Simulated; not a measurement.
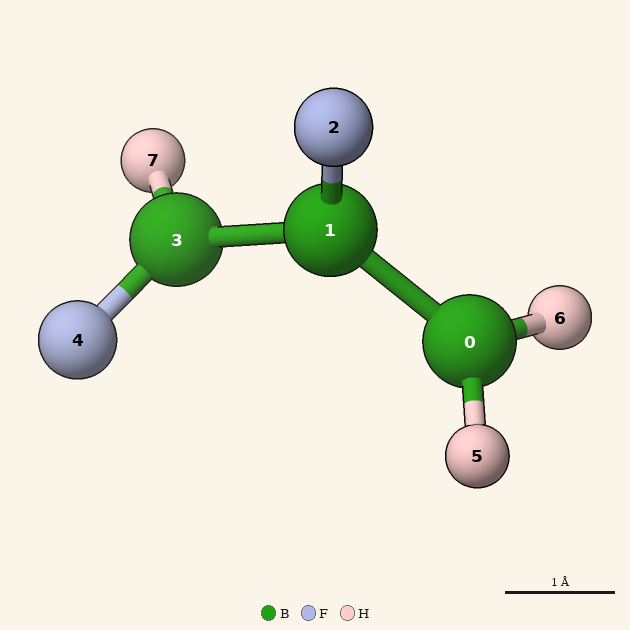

The structure as it stands in the input. Atoms are numbered from 0, in the order of the input.

Input:

```yaml
crystal:
  periodic: [false, false, false]
  atoms:
    - {symbol: B, position_ang: [-0.179088, 1.365801, 0.577168]}
    - {symbol: B, position_ang: [0.566449, -0.106012, 0.299911]}
    - {symbol: F, position_ang: [1.727513, -0.439101, 0.878785]}
    - {symbol: B, position_ang: [-0.161188, -1.286789, -0.728289]}
    - {symbol: F, position_ang: [-0.064198, -1.181324, -2.046041]}
    - {symbol: H, position_ang: [0.031740, 2.312149, -0.127613]}
    - {symbol: H, position_ang: [-1.029284, 1.502565, 1.410698]}
    - {symbol: H, position_ang: [-0.799844, -2.224389, -0.320318]}
basis:
  gaussian: {orbitals: "6-31G*"}
magnetization: {spin_polarized: true, initial_magnetization: 0}
hamiltonian: {xc: {name: r2SCAN}, dispersion: d3bj}
md: {timestep: 1 fs, n_steps: 30, ensemble: nvt_nose_hoover, temperature: 1500, initial_velocities: maxwell_boltzmann, seed: 67}
```

Command:

```sh
dft run in.yaml --threads 2 --pin off --events-out ev --progress --plain --max-ram 4352MiB
```

Result (its end):

```
mean field -7507.33709008 eV, -275.8895494047 hartree, gradient 1.2e-5 eV, S^2 0.000000; 1 other end points of the search recorded, 0 dependent functions left out
the calculation of the forces begins
reference -7507.33709699 eV, -275.8895496587 hartree; 18, 18 occupied and 63, 63 virtual orbitals, 811 factors
md step    30: t =    30.00 fs  T =   564.6 K  F+E_penalty+E_count = -7507.36741328 eV  E_kin = 0.437903 eV  conserved = -7506.94789906 eV  (32 SCF iters, 3 dispersion substeps)
Total energy: -7507.36742019 eV, -275.8906640156 hartree
Atom 0 at    -0.106220     1.491250     0.744977 Å, force     0.965664    -0.497959    -1.161578 eV/Å
Atom 1 at     0.713326     0.044167     0.199402 Å, force    -1.253158     0.928516    -1.069490 eV/Å
Atom 2 at     1.593226    -0.442318     1.029549 Å, force     1.525669    -0.632690     1.233924 eV/Å
Atom 3 at     0.239286    -1.234789    -0.931788 Å, force    -2.172558    -1.611376     0.685078 eV/Å
Atom 4 at    -0.322038    -1.368095    -2.154533 Å, force     1.051900     0.718289     0.711402 eV/Å
Atom 5 at     0.203388     2.645579     0.826398 Å, force     0.455443    -0.090413    -0.102052 eV/Å
Atom 6 at    -1.214502     1.343643     1.017599 Å, force    -1.392385    -0.308897     0.577942 eV/Å
Atom 7 at    -0.046980    -2.331625    -0.217314 Å, force     0.819426     1.494530    -0.875228 eV/Å
Dipole moment:     0.070097     0.158669     0.021115 e Å
```

The calculation finished and met its thresholds.

The run behind this (8 atoms in its input) took 1.9 min of wall time on 2 threads of Arm Neoverse V1. The host was shared with other jobs. The program was a development build.
